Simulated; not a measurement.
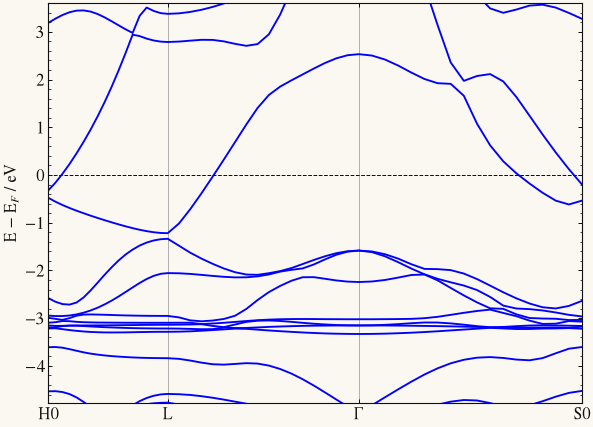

Band structure of LuGeO₂, space group R-3m, 4 atoms in the cell, a structure borrowed from another compound. Method: DFT with PBE, PAW plane waves, no spin polarisation, 13×14×6 k mesh, 420 eV cutoff. Energies are counted from the Fermi level.

A metal: 2 bands cross the Fermi level along this path. Bands cross the Fermi level on every line of the path. At Γ the nearest levels lie 1.58 eV below and 2.53 eV above the Fermi level.

The structure was built from a prototype or by substitution, so it need not be a known phase. The electron count is odd and the run has no spin polarisation, so a magnetic state may lie lower. The atoms aren't at rest in this cell (largest force 5.7 eV/Å), so the relaxed material can differ. The cell is at 98 GPa in this functional. Spin-orbit coupling is left out, which matters for Lu.

Cost: the run behind this (4 atoms in its input) needed 1.7 min (wall time) on one thread (processor not recorded). The program was a development build.
